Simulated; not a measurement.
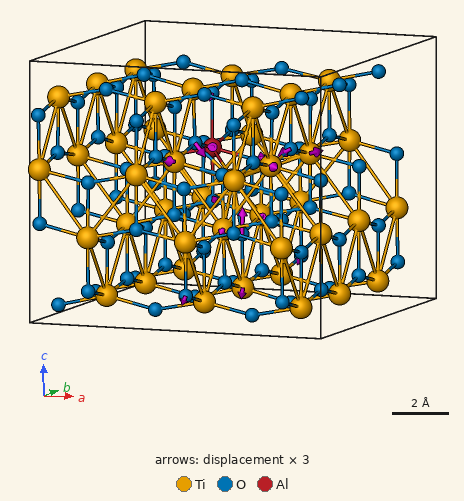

This is a relaxation of a defect cell of composition Ti₃₆O₇₂Al. The starting structure is drawn; purple arrows show the displacements, magnified 3 times.

Style: ball-and-stick. Shown: the cell of the calculation (origin shifted), slightly off an axis.

Method: DFT, PBEsol, PAW, plane waves. Settings: plane-wave cutoff 420 eV; k-point mesh 1 × 1 × 1; mesh shifted by (0.25, 0.25, 0.25); collinear spin; atoms relaxed in a fixed cell; force threshold 0.03 eV/Å; at most 80 steps.

Question: Which element moves most?

Answer: Titanium: up to 0.47 Å, against 0.34 Å for oxygen.

Question: What did the optimiser do to the structure, and how much energy did it gain?

Answer: The atom that moves furthest is a Ti atom (0.47 Å along [1 0 1]). By element the largest moves are Ti 0.47 Å, O 0.34 Å, Al 0.15 Å. The cell doesn't change. Among the contacts that change: O–Ti 2.558 → 1.899 Å, O–Ti 1.955 → 2.438 Å, Ti–Ti 2.541 → 2.902 Å, Ti–Ti 2.447 → 2.731 Å. New bonds form, among them: O–Ti (2.56 → 1.90 Å). Bond angles that change, for instance: Ti–O–Ti 153.9° → 177.7°, Ti–O–Al 80.4° → 93.3°, Ti–O–Ti 81.1° → 93.7°. After 9 geometry steps the energy has fallen by 4.019 eV per cell of the calculation. Largest force component: 3.7 eV/Å at the start, 0.018 eV/Å at the end.

Run time: the PBEsol relaxation behind this (109 atoms in its input) took 16 s of wall time on one NVIDIA GB200 GPU, with 8 threads of Arm Neoverse V2. The command was `dft run in.yaml --threads 8 --pin off --max-ram 118750MiB --runs-dir r --events-out ev --progress --plain --backend cuda --devices 0, --max-vram 170GiB`. The host was shared, and the program was a development build.
